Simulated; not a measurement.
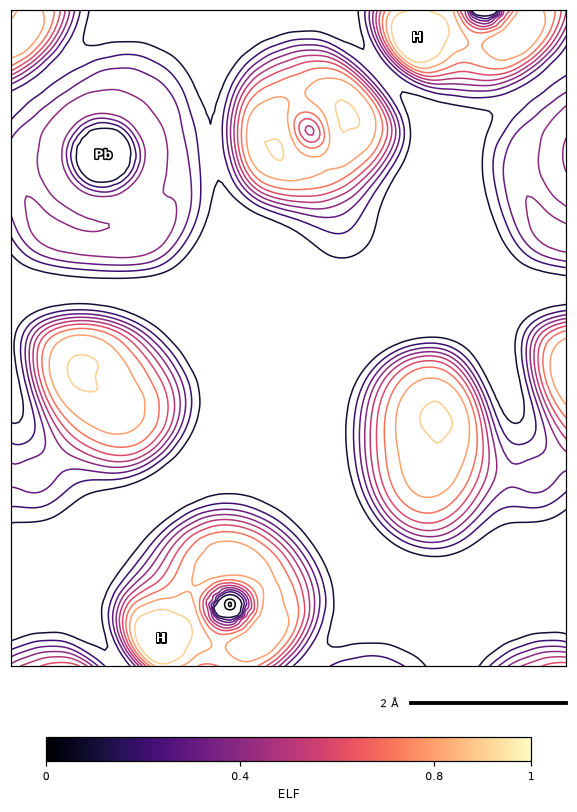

*HPbNO4. Electron localisation function on the (010) plane of the conventional cell.*

Space group P2₁; a generated structure, not necessarily the stable one.

All numbers below come from Kohn-Sham DFT of a periodic cell, PBE, PseudoDojo standard.

The calculation's input:

```
crystal:
  lattice:
    - [6.43453, 0.0, 0.00872]
    - [0.0, 4.11089, 0.0]
    - [-3.14884, 0.0, 7.72026]
  atoms:
    - { symbol: H, position: [0.29356, 0.09662, 0.51195] }
    - { symbol: H, position: [0.70644, 0.59662, 0.48805] }
    - { symbol: Pb, position: [0.98504, 0.60505, 0.29264] }
    - { symbol: Pb, position: [0.01496, 0.10504, 0.70736] }
    - { symbol: "N", position: [0.5923, 0.36587, 0.7929] }
    - { symbol: "N", position: [0.4077, 0.86587, 0.2071] }
    - { symbol: O, position: [0.12824, 0.09198, 0.45672] }
    - { symbol: O, position: [0.41419, 0.4619, 0.80564] }
    - { symbol: O, position: [0.78042, 0.46544, 0.89401] }
    - { symbol: O, position: [0.58396, 0.16262, 0.67325] }
    - { symbol: O, position: [0.87176, 0.59198, 0.54328] }
    - { symbol: O, position: [0.58581, 0.9619, 0.19436] }
    - { symbol: O, position: [0.21958, 0.96544, 0.10599] }
    - { symbol: O, position: [0.41604, 0.66262, 0.32675] }
hamiltonian:
  xc: pbe
  pseudopotentials: { kind: nc, accuracy: standard }
kpoints:
  mp_grid: { grid: [5, 7, 4] }
scf:
  occupations: { method: fermi_dirac, width: 0.05 }
output:
  forces: true
  stress: true
  eigenvalues: true
  write_density: true
  write_potential: true
  elf: true
  volumetric_format: npy
```

Run with:

```sh
dft run input.yaml --threads 8 --pin off --max-ram 20480MiB --backend cpu --events-out ev --progress --plain --runs-dir out
```

Below, planes, directions and counts refer to the conventional cell (a = 6.43 Å, b = 4.11 Å, c = 8.34 Å, α = 90.00°, β = 112.11°, γ = 90.00°).

Question: What do the fields say about this system?

Answer: The section cuts through H, Pb and O sites.
Atoms just off the plane (N, 0.9 Å away and O, 0.3 Å away) can leave unmarked features too.
O–H (0.99 Å): the ELF climbs to about 1 towards the hydrogen, as it does in any bond to H: a covalent bond by its length.
The ELF also peaks beside O, away from the bonds: lone-pair regions.
The features right at Pb lie inside the core regions, where the map follows smoothed inner orbitals and isn't to be read closely.

Question: Does the calculation make it a metal, or give it a gap?

Answer: It is gapped, with a Kohn–Sham gap of 3.3 eV on the k-point mesh (the band edges may lie off the mesh, which would make the gap smaller).

Cost: the PBE single point behind this (14 atoms in its input) needed 51 s (wall time) on 8 threads of Arm Neoverse V2, with a peak memory of 2.8 GiB. The host was shared, so the time is rough. The program was a development build.
